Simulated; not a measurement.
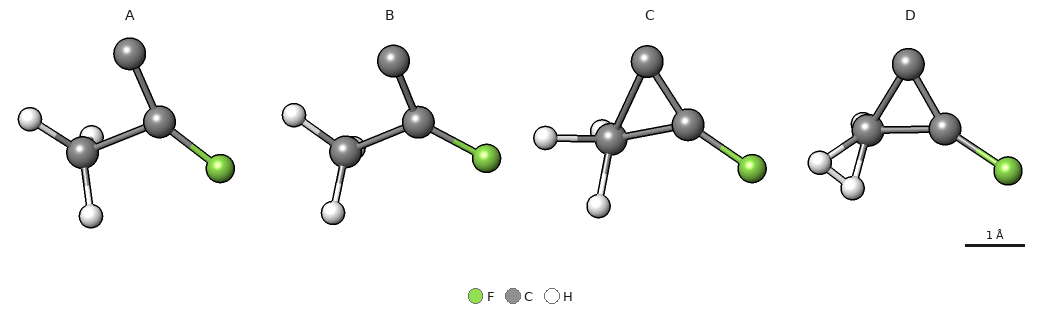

4 geometries from one relaxation of C₃H₃F, in shuffled order. A ball-and-stick model, seen at a tilt.



All numbers below come from RKS PBE-D4/def2-SVP. (force threshold 0.03 eV/Å; at most 250 steps)

### Order the frames from highest to lowest energy.

D, C, A, B. They are steps 0, 3, 5, 11, at +354.0 kJ/mol, +93.1 kJ/mol, +32.2 kJ/mol relative to the last. An H atom moves most after the best rigid fit: 0.84 Å. Largest moves by element: H 0.84 Å, C 0.59 Å, F 0.42 Å. Some distances before and after: H–H 0.729 → 1.796 Å, C–C 1.548 → 2.247 Å, C–C 1.279 → 1.332 Å, C–H 1.060 → 1.110 Å. Bonds break: C–C (1.55 → 2.25 Å). Bond angles that change, for instance: H–C–H 39.6° → 107.7°, C–C–C 68.4° → 104.3°, F–C–C 143.1° → 119.7°. After 11 geometry steps the energy has fallen by 354.0 kJ/mol. The largest force component goes from 8.4 to 0.023 eV/Å.

Time and hardware: the run behind this (7 atoms in its input) took 13 s on 2 threads of Intel Xeon Platinum 8259CL. The command was `dft run in.yaml --threads 2 --pin off --events-out ev --progress --plain --max-ram 4352MiB`. The host was shared, and the program was a development build.
